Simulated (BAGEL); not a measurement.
# HF/STO-3G (density fitting with cc-pvqz-jkfit) run of C3H8Si (SMILES CC(C)[SiH])

Aim: the vertical ionisation energy of C3H8Si at HF/STO-3G (density fitting with cc-pvqz-jkfit), from 2 runs. 

Program for the calculation: BAGEL 1.2.2.

4 further runs of the same task are left out: 4 set aside as unsound or not needed.

## 1. The system as given

The species is C3H8Si (12 atoms), meant as a singlet with charge 0. SMILES: `CC(C)[SiH]`. The coordinates come from a PBE0-D4/def2-TZVP relaxation. This is one conformer, not always the lowest.

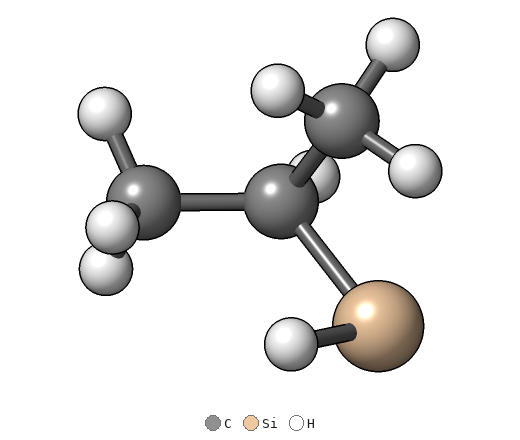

The structure, seen from a chosen angle (carbon grey, silicon light orange, hydrogen white).

## 2. The energy at HF/STO-3G (density fitting with cc-pvqz-jkfit)

job.json

```json
{ "bagel": [

{
  "title": "molecule",
  "basis": "sto-3g",
  "df_basis": "cc-pvqz-jkfit",
  "angstrom": true,
  "geometry": [
    { "atom": "C", "xyz": [   -0.253100,    0.907000,   -1.062800 ] },
    { "atom": "C", "xyz": [    0.097600,   -0.436300,   -0.460200 ] },
    { "atom": "C", "xyz": [    0.789900,   -0.357500,    0.904100 ] },
    { "atom": "Si", "xyz": [   -1.169000,   -1.505700,    0.467600 ] },
    { "atom": "H", "xyz": [   -0.840100,    0.787500,   -1.976500 ] },
    { "atom": "H", "xyz": [   -0.850600,    1.498900,   -0.364400 ] },
    { "atom": "H", "xyz": [    0.640200,    1.486400,   -1.322400 ] },
    { "atom": "H", "xyz": [    0.694200,   -1.034400,   -1.150400 ] },
    { "atom": "H", "xyz": [    0.750400,    0.645900,    1.325000 ] },
    { "atom": "H", "xyz": [    0.284700,   -1.010900,    1.698600 ] },
    { "atom": "H", "xyz": [    1.807500,   -0.747500,    0.908500 ] },
    { "atom": "H", "xyz": [   -1.874800,   -0.288600,    1.067000 ] }
  ]
},
{
  "title": "hf"
},
{
  "title": "print",
  "file": "orbitals.molden",
  "orbitals": true
}

]}
```

Launch:

```console
$ BAGEL_NUM_THREADS=1 BAGEL job.json > job.out
```

What it wrote:

```text
* using 1 threads per process

  ===============================================================
  ===============================================================

  *** Geometry ***

  { "atom" : "C", "xyz" : [     -0.478290,      1.713982,     -2.008401 ] },
  { "atom" : "C", "xyz" : [      0.184437,     -0.824488,     -0.869652 ] },
  { "atom" : "C", "xyz" : [      1.492695,     -0.675577,      1.708501 ] },
  { "atom" : "Si", "xyz" : [     -2.209090,     -2.845361,      0.883636 ] },
  { "atom" : "H", "xyz" : [     -1.587559,      1.488159,     -3.735044 ] },
  { "atom" : "H", "xyz" : [     -1.607401,      2.832510,     -0.688616 ] },
  { "atom" : "H", "xyz" : [      1.209803,      2.808889,     -2.498974 ] },
  { "atom" : "H", "xyz" : [      1.311848,     -1.954733,     -2.173941 ] },
  { "atom" : "H", "xyz" : [      1.418050,      1.220574,      2.503887 ] },
  { "atom" : "H", "xyz" : [      0.538005,     -1.910324,      3.209889 ] },
  { "atom" : "H", "xyz" : [      3.415680,     -1.412570,      1.716816 ] },
  { "atom" : "H", "xyz" : [     -3.542859,     -0.545375,      2.016338 ] },

  Number of auxiliary basis functions:      874

  Since a DF basis is specified, we compute 2- and 3-index integrals:
    o Being stored without compression. Storage requirement is 0.007 GB

  Number of basis functions:       32
  Number of electrons      :       40

    * METHOD: MOLECULE                             0.55

  *** RHF ***

  === Nuclear Repulsion ===
   159.9909730786

      * DIIS with orbital gradients will be used.

  === RHF iteration (sto-3g) ===
      0       -402.36702578          0.00773406           0.03
      1       -402.39489577          0.00197090           0.03
      2       -402.39681788          0.00052352           0.03
      3       -402.39694659          0.00008024           0.03
      4       -402.39695188          0.00002894           0.03
      5       -402.39695268          0.00000680           0.03
      6       -402.39695272          0.00000240           0.03
      7       -402.39695273          0.00000070           0.03
      8       -402.39695273          0.00000025           0.03
      9       -402.39695273          0.00000008           0.03
     10       -402.39695273          0.00000002           0.03
     11       -402.39695273          0.00000001           0.03
    * SCF iteration converged.

    * Permanent dipole moment:
           (   -0.151968,     0.027625,    -0.082590) a.u.

    * METHOD: HF                                   0.45

    * METHOD: PRINT                                0.00

  ===============================================================
```

Run time: 1.3 s. Hardware: 1 thread of Intel Xeon 6975P-C (Granite Rapids), shared host; peak memory 0.087 GiB.

## 3. The doublet cation at the same level

hf.json

```json
{ "bagel" : [

{
  "title" : "molecule",
  "basis" : "sto-3g",
  "df_basis" : "cc-pvqz-jkfit",
  "angstrom" : true,
  "geometry" : [
    { "atom" : "C", "xyz" : [      -0.253100,       0.907000,      -1.062800 ] },
    { "atom" : "C", "xyz" : [       0.097600,      -0.436300,      -0.460200 ] },
    { "atom" : "C", "xyz" : [       0.789900,      -0.357500,       0.904100 ] },
    { "atom" : "Si", "xyz" : [      -1.169000,      -1.505700,       0.467600 ] },
    { "atom" : "H", "xyz" : [      -0.840100,       0.787500,      -1.976500 ] },
    { "atom" : "H", "xyz" : [      -0.850600,       1.498900,      -0.364400 ] },
    { "atom" : "H", "xyz" : [       0.640200,       1.486400,      -1.322400 ] },
    { "atom" : "H", "xyz" : [       0.694200,      -1.034400,      -1.150400 ] },
    { "atom" : "H", "xyz" : [       0.750400,       0.645900,       1.325000 ] },
    { "atom" : "H", "xyz" : [       0.284700,      -1.010900,       1.698600 ] },
    { "atom" : "H", "xyz" : [       1.807500,      -0.747500,       0.908500 ] },
    { "atom" : "H", "xyz" : [      -1.874800,      -0.288600,       1.067000 ] }
  ]
},

{
  "title" : "uhf",
  "charge" : 1,
  "nopen" : 1
},

{
  "title" : "print",
  "file" : "orbitals.molden",
  "orbitals" : true
}

]}
```

Launch:

```console
$ BAGEL_NUM_THREADS=1 BAGEL hf.json > hf.out
```

What it wrote:

```text
* using 1 threads per process

  ===============================================================
  ===============================================================

  *** Geometry ***

  { "atom" : "C", "xyz" : [     -0.478290,      1.713982,     -2.008401 ] },
  { "atom" : "C", "xyz" : [      0.184437,     -0.824488,     -0.869652 ] },
  { "atom" : "C", "xyz" : [      1.492695,     -0.675577,      1.708501 ] },
  { "atom" : "Si", "xyz" : [     -2.209090,     -2.845361,      0.883636 ] },
  { "atom" : "H", "xyz" : [     -1.587559,      1.488159,     -3.735044 ] },
  { "atom" : "H", "xyz" : [     -1.607401,      2.832510,     -0.688616 ] },
  { "atom" : "H", "xyz" : [      1.209803,      2.808889,     -2.498974 ] },
  { "atom" : "H", "xyz" : [      1.311848,     -1.954733,     -2.173941 ] },
  { "atom" : "H", "xyz" : [      1.418050,      1.220574,      2.503887 ] },
  { "atom" : "H", "xyz" : [      0.538005,     -1.910324,      3.209889 ] },
  { "atom" : "H", "xyz" : [      3.415680,     -1.412570,      1.716816 ] },
  { "atom" : "H", "xyz" : [     -3.542859,     -0.545375,      2.016338 ] },

  Number of auxiliary basis functions:      874

  Since a DF basis is specified, we compute 2- and 3-index integrals:
    o Being stored without compression. Storage requirement is 0.007 GB

  Number of basis functions:       32
  Number of electrons      :       40

    * METHOD: MOLECULE                             0.54

  *** Open-shell HF ***

  === Nuclear Repulsion ===
   159.9909730786

      * DIIS with orbital gradients will be used.

  === UHF iteration (sto-3g) ===
      0       -402.14348132          0.02051046           0.06
      1       -402.19955764          0.00529738           0.06
      2       -402.20467333          0.00202452           0.06
      3       -402.20581888          0.00104480           0.06
      4       -402.20624789          0.00042841           0.06
      5       -402.20639593          0.00023735           0.06
      6       -402.20645771          0.00015359           0.06
      7       -402.20650568          0.00008113           0.06
      8       -402.20652657          0.00003473           0.06
      9       -402.20653244          0.00001667           0.06
     10       -402.20653377          0.00000806           0.06
     11       -402.20653393          0.00000340           0.06
     12       -402.20653396          0.00000134           0.06
     13       -402.20653397          0.00000086           0.06
     14       -402.20653397          0.00000054           0.06
     15       -402.20653397          0.00000026           0.06
     16       -402.20653397          0.00000011           0.06
     17       -402.20653397          0.00000008           0.06
     18       -402.20653397          0.00000006           0.06
     19       -402.20653397          0.00000002           0.06
     20       -402.20653397          0.00000001           0.06
    * SCF iteration converged.

    * S^2 (UHF) is 0.7592

    * Permanent dipole moment:
           (    0.756031,     1.369036,    -0.634389) a.u.

    * METHOD: UHF                                  1.33

    * METHOD: PRINT                                0.00

  ===============================================================
```

Wall time 2.1 s (1 thread of Intel Xeon 6975P-C (Granite Rapids), shared host); peak memory 0.087 GiB.

## 4. Outcome

Level: HF/STO-3G (density fitting with cc-pvqz-jkfit).

```
                                          quantity          value
                      singlet C3H8Si: total energy  -402.39695 Eh
                     singlet C3H8Si: dipole moment         0.45 D
                       singlet C3H8Si: HOMO energy       -5.99 eV
                       singlet C3H8Si: LUMO energy        7.43 eV
                     singlet C3H8Si: HOMO–LUMO gap       13.42 eV
                      doublet cation: total energy  -402.20653 Eh
                              doublet cation: ⟨S²⟩          0.759
vertical ionisation energy (to the doublet cation)       5.182 eV
```

**Reading.** The vertical ionisation energy comes to 5.18 eV (500 kJ/mol). The negative HOMO energy of the first species, 5.99 eV, lies 0.80 eV above that difference. In a minimal basis such a difference can be off by several eV, whatever the method.
